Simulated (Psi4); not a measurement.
## Run report: SiO, geometry relaxation (part 1 of 3)

System: SiO.
Method: wB97X-D/3-21G, RKS (Psi4 1.11).

The geometry comes from this level: PBE0-D4/def2-TZVP.

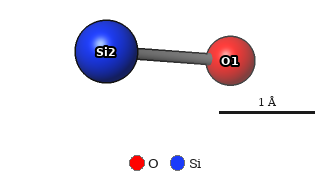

*The starting structure (ball-and-stick view, seen at a tilt; atoms are numbered from 1 in the order of the input).*

## Input (run.py)
```python
import psi4

psi4.set_memory('1600 MB')
psi4.set_num_threads(1)
psi4.core.set_output_file('run.log', False)

molecule = psi4.geometry("""
0 1
O     -0.640700     0.231500    -0.324000
Si     0.640700    -0.231500     0.324000
""")

options = {'geom_maxiter': 60}
psi4.set_options(options)

e_tot, wfn = psi4.optimize("wb97x-d/3-21G", return_wfn=True)
print(f'total energy {e_tot:.8f} hartree = {e_tot * 27.211386:.5f} eV')
molecule.save_xyz_file('final.xyz', False)
```

Launch command:
```bash
python run.py
```

## What the program printed
```
gradient() will perform analytic gradient computation.

   => Loading Basis Set <=

    Name: 3-21G
    Role: ORBITAL
    Keyword: BASIS

   => WB97X-D: Empirical Dispersion <=

    Chai and Head-Gordon Dispersion Correction

        s6 =       1.000000

         ---------------------------------------------------------
                                   SCF
                              RKS Reference
                        1 Threads,   1525 MiB Core
         ---------------------------------------------------------

  ==> Geometry <==

    Molecular point group: c2v
    Full point group: C_inf_v

    Geometry (in Angstrom), charge = 0, multiplicity = 1:

       Center              X                  Y                   Z               Mass
    ------------   -----------------  -----------------  -----------------  -----------------
         O            0.000000000000     0.000000000000    -0.959922532603    15.994914619570
         SI          -0.000000000000    -0.000000000000     0.548805063751    27.976926534650

  Running in c2v symmetry.

  Rotational constants: A = ************  B =      0.72773  C =      0.72773 [cm^-1]
  Rotational constants: A = ************  B =  21816.65947  C =  21816.65947 [MHz]
  Nuclear repulsion =   39.283332351226669

  Charge       = 0
  Multiplicity = 1
  Electrons    = 22
  Nalpha       = 11
  Nbeta        = 11

  ==> Algorithm <==

  SCF Algorithm Type is DF.
  DIIS enabled.
  MOM disabled.
  Fractional occupation disabled.
  Guess Type is SAD.
  Energy threshold   = 1.00e-08
  Density threshold  = 1.00e-08
  Integral threshold = 1.00e-12

  ==> Primary Basis <==

  Basis Set: 3-21G
    Blend: 3-21G
    Number of shells: 12
    Number of basis functions: 22
    Number of Cartesian functions: 22
    Spherical Harmonics?: false
    Max angular momentum: 1

  ==> DFT Potential <==

   => LibXC <=

    Version 7.1.2

   => Composite Functional: WB97X-D <=

    wB97X-D Hyb-GGA Exchange-Correlation Functional

    Deriv               =              1
    GGA                 =           TRUE
    Meta                =          FALSE

    Exchange Hybrid     =           TRUE
    MP2 Hybrid          =          FALSE

   => Exchange-Correlation Functionals <=

    1.0000   wB97X-D range-separated functional

   => Exact (HF) Exchange <=

    0.7780            HF,LR [omega = 0.2000]
    0.2220               HF

   => LibXC Density Thresholds  <==

    XC_HYB_GGA_XC_WB97X_D:  1.00E-14

   => Molecular Quadrature <=

    Radial Scheme          =       TREUTLER
    Pruning Scheme         =           NONE
    Nuclear Scheme         =       TREUTLER

    Blocking Scheme        =         OCTREE
    BS radius alpha        =              1
    Pruning alpha          =              1
    Radial Points          =             75
    Spherical Points       =            302
    Total Points           =          42430
    Total Blocks           =            393
    Max Points             =            256
    Max Functions          =             22
    Weights Tolerance      =       1.00E-15

   => Loading Basis Set <=

    Name: (3-21G AUX)
    Role: JKFIT
    Keyword: DF_BASIS_SCF

  ==> Integral Setup <==

  DFHelper Memory: AOs need 0.003 GiB; user supplied 1.094 GiB.
  SCF_SUBTYPE=INCORE selected. In-core MEM_DF algorithm will be used.
  Using in-core AOs.

  ==> MemDFJK: Density-Fitted J/K Matrices <==

    J tasked:                   Yes
    K tasked:                   Yes
    wK tasked:                  Yes
    Omega:                2.000E-01
    Memory [MiB]:              1120
    Algorithm:                 Core
    Schwarz Cutoff:           1E-12
    Mask sparsity (%):       0.4132
    Fitting Condition:        1E-10

   => Auxiliary Basis Set <=

  Basis Set: (3-21G AUX)
    Blend: DEF2-UNIVERSAL-JKFIT
    Number of shells: 63
    Number of basis functions: 248
    Number of Cartesian functions: 248
    Spherical Harmonics?: false
    Max angular momentum: 4

  Cached 100.0% of DFT collocation blocks in 0.024 [GiB].

  Minimum eigenvalue in the overlap matrix is 1.1194827390E-01.
  Reciprocal condition number of the overlap matrix is 3.9364227226E-02.
    Using symmetric orthogonalization.

  ==> Pre-Iterations <==

  SCF Guess: Superposition of Atomic Densities via on-the-fly atomic UHF (no occupation information).

   -------------------------
    Irrep   Nso     Nmo
   -------------------------
     A1        12      12
     A2         0       0
     B1         5       5
     B2         5       5
   -------------------------
    Total      22      22
   -------------------------

  ==> Iterations <==

                           Total Energy        Delta E     RMS |[F,P]|

   @DF-RKS iter SAD:  -361.98905956205016   -3.61989e+02   0.00000e+00
   @DF-RKS iter   1:  -362.52563971901452   -5.36580e-01   4.89903e-02 ADIIS/DIIS
   @DF-RKS iter   2:  -361.62097652402190    9.04663e-01   1.11543e-01 ADIIS
   @DF-RKS iter   3:  -362.65645421116608   -1.03548e+00   3.11758e-02 ADIIS/DIIS
   @DF-RKS iter   4:  -362.72508354448547   -6.86293e-02   8.02004e-04 ADIIS/DIIS
   @DF-RKS iter   5:  -362.72516812762274   -8.45831e-05   2.77378e-04 ADIIS/DIIS
   @DF-RKS iter   6:  -362.72517522249734   -7.09487e-06   4.27641e-05 DIIS
   @DF-RKS iter   7:  -362.72517543007268   -2.07575e-07   1.28818e-05 DIIS
   @DF-RKS iter   8:  -362.72517544561487   -1.55422e-08   4.39260e-07 DIIS
   @DF-RKS iter   9:  -362.72517544567177   -5.69003e-11   7.32049e-08 DIIS
   @DF-RKS iter  10:  -362.72517544567256   -7.95808e-13   1.94462e-08 DIIS
   @DF-RKS iter  11:  -362.72517544567273   -1.70530e-13   3.16613e-10 DIIS
  Energy and wave function converged.

  ==> Post-Iterations <==

   Electrons on quadrature grid:
      Ntotal   =   21.9999951223 ; deviation = -4.878e-06

    Orbital Energies [Eh]
    ---------------------

    Doubly Occupied:

       1A1   -65.835553     2A1   -19.164546     3A1    -5.399219
       1B1    -3.741765     1B2    -3.741765     4A1    -3.739279
       5A1    -1.070707     6A1    -0.518716     2B1    -0.418600
       2B2    -0.418600     7A1    -0.382403

    Virtual:

       3B2     0.010026     3B1     0.010026     8A1     0.148850
       9A1     0.364595     4B1     0.408355     4B2     0.408355
      10A1     0.583407     5B2     1.556920     5B1     1.556920
      11A1     1.674110    12A1     2.727951

    Final Occupation by Irrep:
             A1    A2    B1    B2
    DOCC [     7,    0,    2,    2 ]
    NA   [     7,    0,    2,    2 ]
    NB   [     7,    0,    2,    2 ]

  @DF-RKS Final Energy:  -362.72517544567273

   => Energetics <=

    Nuclear Repulsion Energy =             39.2833323512266688
    One-Electron Energy =                -580.6107639173404777
    Two-Electron Energy =                 199.7747852700921669
    DFT Exchange-Correlation Energy =     -21.1725263039675617
    Empirical Dispersion Energy =          -0.0000028456835317
    VV10 Nonlocal Energy =                  0.0000000000000000
    Total Energy =                       -362.7251754456727326

Computation Completed

Properties will be evaluated at   0.000000,   0.000000,   0.000000 [a0]

Properties computed using the SCF density matrix

 Multipole Moments:

 ------------------------------------------------------------------------------------
     Multipole            Electronic (a.u.)      Nuclear  (a.u.)        Total (a.u.)
 ------------------------------------------------------------------------------------

 L = 1.  Multiply by 2.5417464519 to convert [e a0] to [Debye]
 Dipole X            :          0.0000000           -0.0000000           -0.0000000
 Dipole Y            :          0.0000000            0.0000000            0.0000000
 Dipole Z            :          0.8052835            0.0073522            0.8126357
 Magnitude           :                                                    0.8126357

 ------------------------------------------------------------------------------------

	total time  =          2 seconds =       0.03 minutes

         ------------------------------------------------------------
                                   SCF GRAD
         ------------------------------------------------------------

  ==> Geometry <==

    Molecular point group: c2v
    Full point group: C_inf_v

    Geometry (in Angstrom), charge = 0, multiplicity = 1:

       Center              X                  Y                   Z               Mass
    ------------   -----------------  -----------------  -----------------  -----------------
         O            0.000000000000    -0.000000000000    -0.959922532603    15.994914619570
         SI          -0.000000000000     0.000000000000     0.548805063751    27.976926534650

  Nuclear repulsion =   39.283332351226669

  ==> Basis Set <==

  Basis Set: 3-21G
    Blend: 3-21G
    Number of shells: 12
    Number of basis functions: 22
    Number of Cartesian functions: 22
    Spherical Harmonics?: false
    Max angular momentum: 1

  ==> DFJKGrad: Density-Fitted SCF Gradients <==

    Gradient:                    1
    J tasked:                  Yes
    K tasked:                  Yes
    wK tasked:                 Yes
    Omega:               2.000E-01
    Integrals threads:           1
    Memory [MiB]:             1144
    Schwarz Cutoff:          1E-12
    Fitting Condition:       1E-10

   => Auxiliary Basis Set <=

  Basis Set: (3-21G AUX)
    Blend: DEF2-UNIVERSAL-JKFIT
    Number of shells: 63
    Number of basis functions: 248
    Number of Cartesian functions: 248
    Spherical Harmonics?: false
    Max angular momentum: 4

   => Molecular Quadrature <=

    Radial Scheme          =       TREUTLER
    Pruning Scheme         =           NONE
    Nuclear Scheme         =       TREUTLER

    Blocking Scheme        =         OCTREE
    BS radius alpha        =              1
    Pruning alpha          =              1
    Radial Points          =             75
    Spherical Points       =            302
    Total Points           =          42430
    Total Blocks           =            393
    Max Points             =            256
    Max Functions          =             22
    Weights Tolerance      =       1.00E-15

  -Total Gradient:
     Atom            X                  Y                   Z
    ------   -----------------  -----------------  -----------------
       1        0.000000000000    -0.000000000000     0.074332621730
       2       -0.000000000000    -0.000000000000    -0.073231798331

	total time  =          0 seconds =       0.00 minutes

    			-----------------------------------------

    			 OPTKING 3.0: for geometry optimizations

    			        with contributions from

    			-----------------------------------------

	                            ===> Fragment 1 <==

	 Z (Atomic Numbers)          Masses                          Geom
	       8.000000            15.994915          0.00000000 -0.00000000 -1.81399069
	      14.000000            27.976927         -0.00000000  0.00000000  1.03709127

	 - Coordinate -           - BOHR/RAD -       - ANG/DEG -
	 R(1,2)           =         2.851082           1.508728

	        --- Internal Coordinate Step in ANG or DEG, aJ/ANG or AJ/DEG ---
	-------------------------------------------------------------------------------
	           Coordinate      Previous         Force          Change          New
	           ----------      --------        ------          ------        ------
	               R(1,2)       1.50873        0.60787        0.05235       1.56107
	-------------------------------------------------------------------------------

	                                 ==> Convergence Check <==

	Measures of convergence in internal coordinates in au.

	Criteria marked as inactive (o), active & met (*), and active & unmet ( ).

	----------------------------------------------------------------------------------------------~
	   Step    Total Energy     Delta E     Max Force     RMS Force      Max Disp      RMS Disp   ~
	----------------------------------------------------------------------------------------------~
	  Convergence Criteria     1.00e-06 *    3.00e-04 *             o    1.20e-03 *             o~
	----------------------------------------------------------------------------------------------~
	     1    -362.72517545   -3.63e+02      7.38e-02      7.38e-02 o    9.89e-02      9.89e-02 o  ~
	----------------------------------------------------------------------------------------------

Next Geometry in Ang
	Fragment 1 (Ang)

	    O   0.0000000000  -0.0000000000  -0.9860958249
	   Si  -0.0000000000   0.0000000000   0.5749783560

    Structure for next step:
    Molecular point group: c2v
    Full point group: C_inf_v

    Geometry (in Angstrom), charge = 0, multiplicity = 1:

    O           -0.000000000000    -0.000000000000    -0.993227859644
    SI           0.000000000000     0.000000000000     0.567846321257

gradient() will perform analytic gradient computation.

  ==> Geometry <==

    Molecular point group: c2v
    Full point group: C_inf_v

    Geometry (in Angstrom), charge = 0, multiplicity = 1:
```

Run time: the Psi4 run behind this (2 atoms in its input) took 6.9 s (wall time) on one thread of AMD EPYC 7R43 (Zen 3). The host was shared, so the time is rough.
